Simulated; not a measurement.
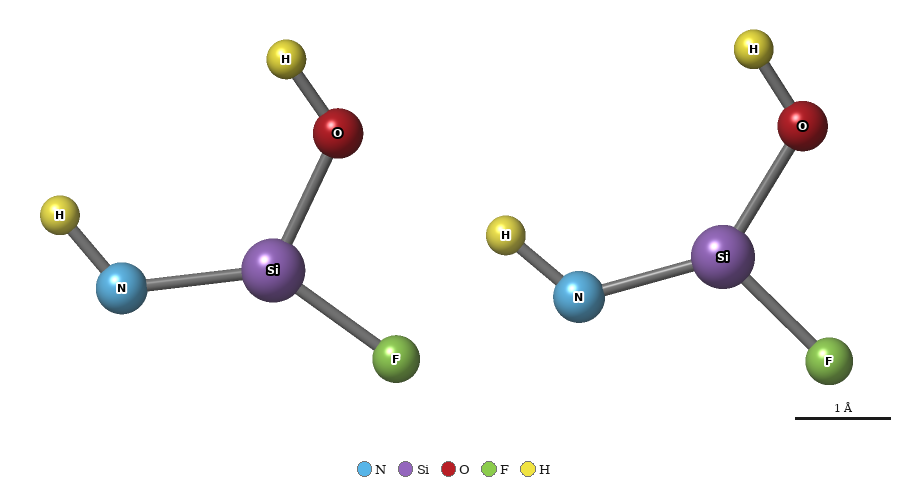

Two geometries of SiNH2OF, drawn at one scale. One is the start of a relaxation, the other its converged end. The picture is a ball-and-stick view, seen face on.

The calculation used an electronic-structure code, RKS PBE0-D4/def2-TZVP. Set-up: no spin polarisation; force threshold 0.015 eV/Å; at most 40 steps.

Question: Which geometry has the lower energy?

Answer: The right one is the relaxed one. The run was meant to prepare an end point of a later path (torsion) calculation, from a guessed geometry; whether the relaxed structure still is that end point isn't judged here. An H atom moves most after the best rigid fit: 0.23 Å. Largest moves by element: H 0.23 Å, F 0.21 Å, Si 0.15 Å, O 0.14 Å, N 0.10 Å. Near-neighbour distances that change, for instance: N–Si 1.607 → 1.573 Å, F–Si 1.596 → 1.569 Å, O–Si 1.601 → 1.618 Å, H–O 0.952 → 0.960 Å. Bond angles that change, for instance: N–Si–F 137.3° → 119.8°, N–Si–O 122.1° → 136.9°, Si–O–H 119.9° → 116.3°. After 6 accepted moves (7 points after the start) the energy has fallen by 35.9 kJ/mol. Largest force component: 1.8 eV/Å at the start, 0.0012 eV/Å at the end. The line search rejected the trial step at point 5 of the run, counted from 0.

Run time: the PBE0-D4/def2-TZVP relaxation behind this (6 atoms in its input) needed 24 s of wall time on 2 threads of Arm Neoverse V1, with a peak memory of 0.23 GiB. The command was `dft run input.yaml --threads 2 --pin off --max-ram 3072MiB --backend cpu --events-out ev --progress --plain --runs-dir out`. The host was shared, and the program was a development build.
